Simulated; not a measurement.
**O3: single-point calculation**

System: O3.
Method: B3LYP/aug-pcseg-1, RKS, dispersion D4.

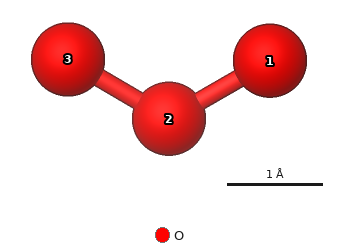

**Figure 1.** The structure as given in the input (ball-and-stick view, seen at a tilt; atoms are numbered from 1 in the order of the input). Bond lengths as drawn: O–O 1.24 Å.

### Input
```yaml
crystal:
  periodic: [false, false, false]
  atoms:
    - symbol: O
      position_ang: [0.848700, -0.535900, 0.409500]
    - symbol: O
      position_ang: [-0.228900, -0.317600, -0.159400]
    - symbol: O
      position_ang: [-0.619800, 0.853500, -0.250100]
basis:
  gaussian:
    orbitals: aug-pcseg-1.json
    ghost_atoms: [{symbol: B, position_ang: [-2.879850, -0.125920, 2.244920]}, {symbol: N, position_ang: [-1.561360, 0.251600, 3.141920]}, {symbol: H, position_ang: [-2.541030, 0.041900, 1.093160]}, {symbol: H, position_ang: [-3.125000, -1.283250, 2.509410]}, {symbol: H, position_ang: [-3.743700, 0.642940, 2.608150]}, {symbol: H, position_ang: [-1.753080, 0.140250, 4.132290]}, {symbol: H, position_ang: [-1.278710, 1.213450, 2.983540]}, {symbol: H, position_ang: [-0.777950, -0.348450, 2.904730]}]
total_charge: 0
hamiltonian:
  xc: {name: B3LYP}
  dispersion: d4
```

Machine: 1 thread of Intel Xeon @ 2.70GHz, 189 GiB of memory available, shared host.

Command:
```bash
dft run molecule.yaml --threads 1 --pin off --max-ram 2610MiB --events-out events.jsonl --progress --plain --runs-dir runs
```

### The program's output
```
Functional definition: B3LYP
  name "B3LYP"
  parameter a0 = 0.2
  parameter ax = 0.72
  parameter ac = 0.81
  exchange = (1 - a0 - ax)*slater_x + ax*b88_x + a0*exact_x
  correlation = (1 - ac)*vwn_rpa_c + ac*lyp_c
1158 factors; their error is unknown
mean field evaluation 1: about -6129.6644 eV, gradient 4.7e1 eV
mean field evaluation 2: about -6119.9393 eV, gradient 9.2e1 eV
mean field evaluation 4: about -6133.0199 eV, gradient 2.2e0 eV
mean field evaluation 8: about -6133.0261 eV, gradient 7.3e-2 eV
mean field -6133.02609611 eV, -225.3845519178 hartree, gradient 8.4e-5 eV, S^2 0.000000; 0 other end points of the search recorded, 0 dependent functions left out
reference -6133.02642553 eV, -225.3845640236 hartree; 12, 12 occupied and 157, 157 virtual orbitals, 1158 factors
Total energy: -6133.06208294 eV, -225.3858744094 hartree
```

### Summary

| quantity | value |
| --- | --- |
| outcome | converged |
| total energy | −225.385874 hartree |
| SCF energy | −225.384564 hartree |
| dispersion energy | −0.001310 hartree |
| basis functions | 169 |
| SCF solution under orbital rotations | stable |
| wall time | 5.7 s |
| peak memory | 0.26 GiB |
